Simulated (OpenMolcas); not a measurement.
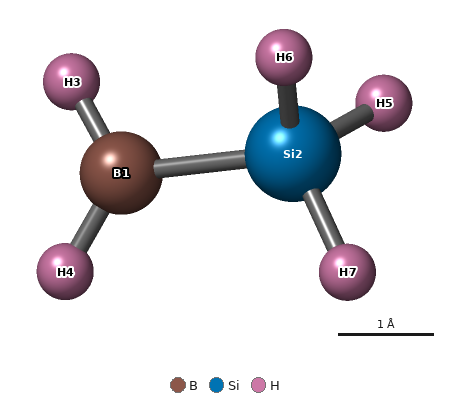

The input geometry (ball-and-stick view, seen at a tilt; atoms are numbered from 1 in the order of the input). Bond lengths as drawn: B–H 1.19 to 1.20 Å, B–Si 2.01 Å and H–Si 1.49 Å.

**Excited-state calculation, with input and output: BSiH₅ (part 1 of 3)**

System: BSiH₅.
Method: MC-PDFT (tOreLYP)/ANO-XS-VDZ, DKH2 (OpenMolcas 26.06).

The geometry comes from this level: PBE0-D4/def2-TZVP.

**The input**
```
&GATEWAY
  Coord
  input.xyz
  Basis
  ANO-XS-VDZ
  Group
  NoSym

&SEWARD
  Relativistic
  R02E00
  GridInput
  Grid=UltraFine
  End of Grid

&RASSCF
  FileOrb
  $CurrDir/step2.RasOrb
  Spin
  1
  Nactel
  10 0 0
  Inactive
  7
  Ras2
  10
  CIRoot
  4 4 1
  OrbListing
  NoCore
  CMSI

&MCPDFT
  KSDFT
  T:OreLYP
  MSPDFT
```

**File input.xyz**
```
7

B     -0.043200    -1.189000     0.204300
Si     0.089100     0.785300    -0.148500
H     -1.126000    -1.690600     0.290100
H      0.906400    -1.902500     0.335400
H     -0.616000     1.093400    -1.427200
H     -0.623600     1.516700     0.939600
H      1.474500     1.318800    -0.239500
```

Launched with:
```bash
export MOLCAS_MEM=1860
pymolcas step5.input > step5.log
```

**What the program printed**
```
--- Start Module: gateway ---

                                              &GATEWAY

                       available to each process: 1.9 GB of memory, 1 thread

++    Symmetry information:
      ---------------------

                    Character Table for C1

                             E
                    a        1  x, y, xy, Rz, z, xz, Ry, yz, Rx, I
--

++    Basis set information:
      ----------------------

      Basis set label: B.ANO-XS...3S2P.

      Electronic valence basis set:
      ------------------
      Associated Effective Charge   5.000000 au
      Associated Actual Charge      5.000000 au
      Nuclear Model: Finite nucleus - Gaussian distribution
        Gaussian exponent, Xi/bohr**(-2):  7.11787E+08

      Shell  nPrim  nBasis  Cartesian Spherical Contaminant
         s       8       3        X
         p       4       2        X

      Basis set label: SI.ANO-XS...4S3P.

      Electronic valence basis set:
      ------------------
      Associated Effective Charge  14.000000 au
      Associated Actual Charge     14.000000 au
      Nuclear Model: Finite nucleus - Gaussian distribution
        Gaussian exponent, Xi/bohr**(-2):  4.34677E+08

      Shell  nPrim  nBasis  Cartesian Spherical Contaminant
         s      11       4        X
         p       7       3        X

      Basis set label: H.ANO-XS...2S.

      Electronic valence basis set:
      ------------------
      Associated Effective Charge   1.000000 au
      Associated Actual Charge      1.000000 au
      Nuclear Model: Finite nucleus - Gaussian distribution
        Gaussian exponent, Xi/bohr**(-2):  2.12482E+09

      Shell  nPrim  nBasis  Cartesian Spherical Contaminant
         s       4       2        X
--

++    Molecular structure info:
      -------------------------

                    ************************************************
                    **** Cartesian Coordinates / bohr, angstrom ****
                    ************************************************

     Center  Label                x              y              z                     x              y              z
        1      B1              -0.081636      -2.246884       0.386071             -0.043200      -1.189000       0.204300
        2      SI2              0.168375       1.484002      -0.280624              0.089100       0.785300      -0.148500
        3      H3              -2.127832      -3.194771       0.548210             -1.126000      -1.690600       0.290100
        4      H4               1.712848      -3.595204       0.633814              0.906400      -1.902500       0.335400
        5      H5              -1.164071       2.066227      -2.697017             -0.616000       1.093400      -1.427200
        6      H6              -1.178433       2.866148       1.775587             -0.623600       1.516700       0.939600
        7      H7               2.786401       2.492171      -0.452589              1.474500       1.318800      -0.239500

                    ***************************************
                    *    InterNuclear Distances / bohr    *
                    ***************************************

               1 B1            2 SI2           3 H3            4 H4            5 H5            6 H6
    1 B1       0.000000
    2 SI2      3.798223        0.000000
    3 H3       2.260906        5.277352        0.000000
    4 H4       2.258211        5.387015        3.862446        0.000000
    5 H5       5.411102        2.820169        6.256071        7.170976        0.000000
    6 H6       5.410805        2.819968        6.256400        7.170231        4.543596        0.000000
    7 H7       5.602467        2.810701        7.582387        6.276059        4.563455        4.563391

               7 H7
    7 H7       0.000000

                    *******************************************
                    *    InterNuclear Distances / angstrom    *
                    *******************************************

               1 B1            2 SI2           3 H3            4 H4            5 H5            6 H6
    1 B1       0.000000
    2 SI2      2.009933        0.000000
    3 H3       1.196420        2.792654        0.000000
    4 H4       1.194994        2.850685        2.043919        0.000000
    5 H5       2.863432        1.492369        3.310570        3.794717        0.000000
    6 H6       2.863275        1.492263        3.310745        3.794323        2.404367        0.000000
    7 H7       2.964698        1.487359        4.012426        3.321148        2.414876        2.414843

               7 H7
    7 H7       0.000000

                    **************************************
                    *    Valence Bond Angles / degree    *
                    **************************************
                          Atom centers                 Phi
                      3 H3       1 B1       4 H4       117.45
                      5 H5       2 SI2      6 H6       107.33
                      5 H5       2 SI2      7 H7       108.28
                      6 H6       2 SI2      7 H7       108.28
--

            Nuclear Potential Energy             47.56444893 au

--- Stop Module: gateway /rc=_RC_ALL_IS_WELL_ ---

--- Start Module: seward ---

                                              &SEWARD

                       available to each process: 1.9 GB of memory, 1 thread

               SEWARD will generate:
                  Multipole Moment integrals up to order  2
                  Kinetic Energy integrals
                  Nuclear Attraction integrals (finite nuclei - Gaussian type)
                  One-Electron Hamiltonian integrals
                  Velocity integrals
                  Relativistic Douglas-Kroll-Hess integrals:
                    - Parametrization         : EXP
                    - DKH order of Hamiltonian: 2
                    - DKH order of Properties : 0
                         - multipole moment operators
                         - electric potential operators
                         - contact operators
                  Orbital angular momentum around (  0.0872   0.3957  -0.0862 )
                  Velocity quadrupole around (  0.0872   0.3957  -0.0862 )
                  Two-Electron Repulsion integrals

                   Integrals are discarded if absolute value <: 1.00E-14
                   Integral cutoff threshold is set to       <: 1.00E-16

            Nuclear Potential Energy             47.56444893 au

      Basis set specifications :
      Symmetry species         a
      Basis functions           32

--- Stop Module: seward /rc=_RC_ALL_IS_WELL_ ---
--- Module seward spent 1 second ---

--- Start Module: rasscf ---

                                              &RASSCF

                       available to each process: 1.9 GB of memory, 1 thread

      Header of the ONEINT file:
      --------------------------

      OrdInt status: non-squared

      Cartesian coordinates in angstrom:
      -----------------------------------------------------
      No.  Label        X            Y            Z
      -----------------------------------------------------
       1   B1        -0.04320000  -1.18900000   0.20430000
       2   SI2        0.08910000   0.78530000  -0.14850000
       3   H3        -1.12600000  -1.69060000   0.29010000
       4   H4         0.90640000  -1.90250000   0.33540000
       5   H5        -0.61600000   1.09340000  -1.42720000
       6   H6        -0.62360000   1.51670000   0.93960000
       7   H7         1.47450000   1.31880000  -0.23950000
      -----------------------------------------------------
      Nuclear repulsion energy =   47.56444893

++    Wave function specifications:
      -----------------------------

      Number of closed shell electrons          14
      Number of electrons in active shells      10
      Max number of holes in RAS1 space          0
      Max nr of electrons in RAS3 space          0
      Number of inactive orbitals                7
      Number of active orbitals                 10
      Number of secondary orbitals              15
      Spin quantum number                      0.0
      State symmetry                             1
--

++    Orbital specifications:
      -----------------------

      Symmetry species                           1
                                                 a
      Frozen orbitals                            0
      Inactive orbitals                          7
      Active orbitals                           10
      RAS1 orbitals                              0
      RAS2 orbitals                             10
      RAS3 orbitals                              0
      Secondary orbitals                        15
      Deleted orbitals                           0
      Number of basis functions                 32
--

++    CI expansion specifications:
      ----------------------------

      Number of CSFs                         19404
      Number of spin combinations            31878
      Number of determinants                 63504
      Number of root(s) required                 4
      Root chosen for geometry opt.              4
      CI roots used                              1     2     3     4
      weights                                0.250 0.250 0.250 0.250
      highest root included in the CI            4
      max. size of the explicit Hamiltonian    200
--

++    Optimization specifications:
      ----------------------------

      RASSCF algorithm: Conventional
      Maximum number of macro iterations       200
      Maximum number of SX iterations          100
      Threshold for RASSCF energy            1.000E-08
      Threshold for max MO rotation          1.000E-01
      Threshold for max BLB element          1.000E-04
      Level shift parameter                  5.000E-01
      Make Quasi-Newton update
--

      The MO-coefficients are taken from the file:
      step2.RasOrb
      Title: RASSCF average (pseudo-natural) orbitals

      Total molecular charge    0.00

      ************************************************************************************************************************
      *                                            Wave function control section                                             *
      ************************************************************************************************************************

                                         RASSCF iterations: Energy and convergence statistics
                                         ----------------------------------------------------

          iter iter root      energy       change     param      element    value   shift minimum  type update hh:mm:ss
 Nr of preliminary CI iterations:   5
        1   1    6    0  -316.90922909    0.00E+00  -3.47E-04    9  20 1 -2.17E-04*  0.11   0.00    SX    NO    0:00:01
        2   1    5    0  -316.90922930   -2.09E-07* -1.03E-04    9  20 1 -4.31E-05   0.11   0.00    SX    NO    0:00:00
        3   2    5    0  -316.90923519   -5.89E-06*  9.22E-05    9  20 1  2.84E-05   0.11   0.00    SX    NO    0:00:00
        4   7    5    0  -316.90923862   -3.43E-06* -1.98E-04    9  20 1  1.66E-04*  0.11   0.00    SX    NO    0:00:01
        5   5    5    0  -316.90923873   -1.11E-07* -1.65E-04    7  19 1  1.03E-04*  0.11   1.39    QN   YES    0:00:00
        6   5    4    0  -316.90923876   -2.85E-08*  3.73E-05    9  20 1 -3.41E-05   0.11   0.83    QN   YES    0:00:01
        7   1    4    0  -316.90923876   -2.89E-09  -2.87E-05    7  19 1  1.58E-05   0.11   1.00    QN   YES    0:00:00
      Convergence after  7 iterations
        8   1    4    0  -316.90923876   -4.80E-10  -2.87E-05    7  19 1  6.39E-06   0.11   1.00    QN   YES    0:00:00

    CMS INTERMEDIATE-STATE OPTIMIZATION
     START MATRIX          XMS INTERMEDIATE STATES
     OPT ALGO                               NEWTON
     Q_a-a THRESHOLD                      1.00E-08
     GRAD  THRESHOLD                      1.00E-10
     MAX CYCLES                                100
     MIN CYCLES                                  5
 =======================================================================
      Cycle       Q_a-a        Difference  # Pos.     Largest    Step
                                           Hessian    Gradient   Scaled
 -----------------------------------------------------------------------
         0     59.23523601     0.00E+000      0     0.0000E+000   1.0
         1     59.24158863     6.35E-003      1     6.9097E-002   1.0
         2     59.24196316     3.75E-004      1     1.7364E-002   1.0
         3     59.24196346     2.99E-007      1     1.7294E-004   1.0
         4     59.24196451     1.05E-006      1     1.7061E-004   1.0
         5     59.24196871     4.20E-006      1     3.4119E-004   1.0
         6     59.24198553     1.68E-005      1     6.8214E-004   1.0
         7     59.24205293     6.74E-005      1     1.3623E-003   1.0
         8     59.24232446     2.72E-004      1     2.7086E-003   1.0
         9     59.24344041     1.12E-003      1     5.2853E-003   1.0
        10     59.24711151     3.67E-003      1     9.3639E-003   1.0
        11     59.24714795     3.64E-005      0     3.4433E-003   1.0
        12     59.24714795     3.15E-009      0     4.2833E-005   1.0
        13     59.24714795    -9.24E-014      0     2.1853E-009   1.0
        14     59.24714795     0.00E+000      0     1.4651E-015   1.0
    CONVERGENCE REACHED
 =======================================================================

 =======================================================================

           Do_Rotate.txt is found in scratch directory.
           Following properties are for CMS intermediate states.

 =======================================================================

      ************************************************************************************************************************
                                                      Wave function printout:
                       occupation of active orbitals, and spin coupling of open shells (u,d: Spin up or down)
      ************************************************************************************************************************

      Note: transformation to natural orbitals
      has been made, which may change the order of the CSFs.

      printout of CI-coefficients larger than  0.05 for root  1
      energy=    -316.981650
      conf/sym  1111111111     Coeff  Weight
             1  2222200000   0.67563 0.45648
             2  2222ud0000   0.68642 0.47117
             4  2222u00d00  -0.06619 0.00438
            12  22u22d0000  -0.10701 0.01145

      printout of CI-coefficients larger than  0.05 for root  2
      energy=    -316.981322
      conf/sym  1111111111     Coeff  Weight
             1  2222200000   0.67460 0.45509
             2  2222ud0000  -0.68495 0.46916
             4  2222u00d00  -0.06745 0.00455
            12  22u22d0000  -0.12233 0.01496

      printout of CI-coefficients larger than  0.05 for root  3
      energy=    -316.853889
      conf/sym  1111111111     Coeff  Weight
             7  222u2d0000  -0.05664 0.00321
            17  2u222d0000  -0.95895 0.91959
           253  222uud0d00  -0.06963 0.00485
           273  2u22ud0d00  -0.05526 0.00305
           438  2u220d0200  -0.05222 0.00273
          1649  2u022d0020  -0.05246 0.00275
          1668  2u022d0002  -0.05775 0.00333

      printout of CI-coefficients larger than  0.05 for root  4
      energy=    -316.820095
      conf/sym  1111111111     Coeff  Weight
             1  2222200000   0.16741 0.02803
            12  22u22d0000   0.92384 0.85349
            52  222udu000d  -0.05817 0.00338
            60  22u2du0d00   0.08140 0.00663
            63  22u2du00d0   0.10970 0.01203
           123  22ud2u00d0   0.08779 0.00771
           162  2202220000  -0.07044 0.00496
           172  22022u000d  -0.07553 0.00571
           183  2ud22u00d0  -0.05401 0.00292
           263  22u2ud0d00  -0.09745 0.00950

      Natural orbitals and occupation numbers for root  1
      sym 1:   1.981886   1.998537   1.967659   1.968126   1.805214   0.189916   0.024992   0.009027   0.031053   0.023591

      Natural orbitals and occupation numbers for root  2
      sym 1:   1.981882   1.998534   1.967643   1.968136   1.804333   0.190787   0.024995   0.009033   0.031060   0.023597
```

Run time: the OpenMolcas run behind this (7 atoms in its input) took 32 s on one thread of Intel Xeon Platinum 8259CL (Skylake/Cascade Lake). The host was shared, so the time is rough.
